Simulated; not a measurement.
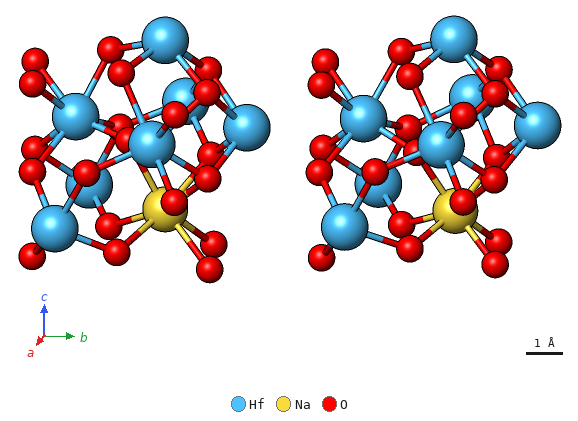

Two geometries of a defect cell of composition Hf31NaO64 (cell charge −2), drawn at one scale. One is the start of a relaxation, the other its converged end. A ball-and-stick model of the atoms within 4.2 Å of the atom that moves most (axes of the cell of the calculation (origin shifted)), seen slightly off an axis.

Level of theory: DFT, PBEsol, PAW, plane waves. (plane-wave cutoff 420 eV; k-point mesh 1 × 1 × 1; mesh shifted by (0.25, 0.25, 0.25); collinear spin; atoms relaxed in a fixed cell; force threshold 0.03 eV/Å; at most 80 steps)

Q: Which of the two is the end point?

A: The left one is the relaxed one. The energy falls by 2.552 eV per cell of the calculation in 8 geometry steps. Largest force component: 2.4 eV/Å at the start, 0.023 eV/Å at the end. The largest move is that of an O atom, 0.35 Å along +c. Largest moves by element: O 0.35 Å, Hf 0.12 Å, Na 0.06 Å. The cell doesn't change. Some distances before and after: Na–O 2.109 → 2.379 Å, Na–O 2.140 → 2.371 Å, Na–O 2.199 → 2.422 Å, Na–O 2.152 → 2.321 Å. Among the angles between lasting bonds that change: Hf–O–Hf 129.7° → 140.8°, Hf–O–Na 125.1° → 115.6°, Hf–O–Na 104.9° → 98.8°. The run took 32 s on 1 × NVIDIA GB300 Max-Q with 8 threads of Arm Neoverse-V2, peak memory 2.4 GiB.

Limits of the set-up: the cell is charged, on a uniform background, and energies carry no finite-size correction.
